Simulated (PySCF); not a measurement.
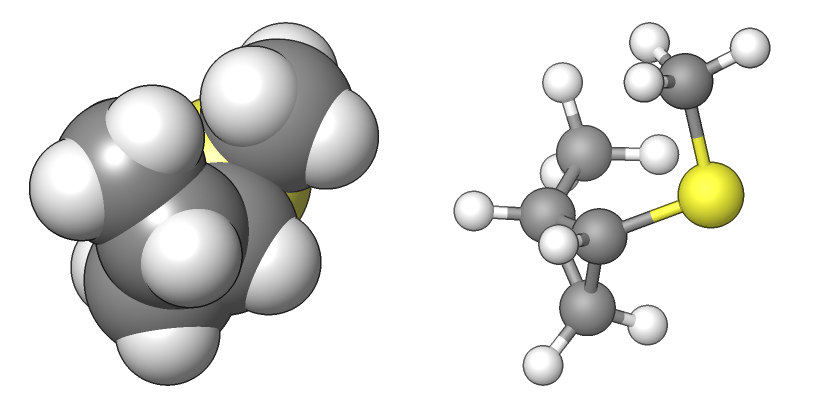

The same structure drawn twice, from different directions. Colours: carbon grey, sulfur yellow, hydrogen white.

The computed structure is the end point of a PBE0-D3(BJ)/def2-SVP optimisation. No frequency run is at hand to confirm it as a minimum.

Description:

Formula C5H10S. As SMILES it reads `CS[C@@H]1C[C@@H]1C`. Independent rings (smallest set): 1 of 3 members. Among its groups: thioether. This geometry has C1 symmetry. Coordination, clear cases only: 2 C tetrahedral; 1 S bent.

The PBE0-D3(BJ)/def2-SVP geometry optimisation behind this (16 atoms in its input) took 30 s of wall time on one thread (processor not recorded).
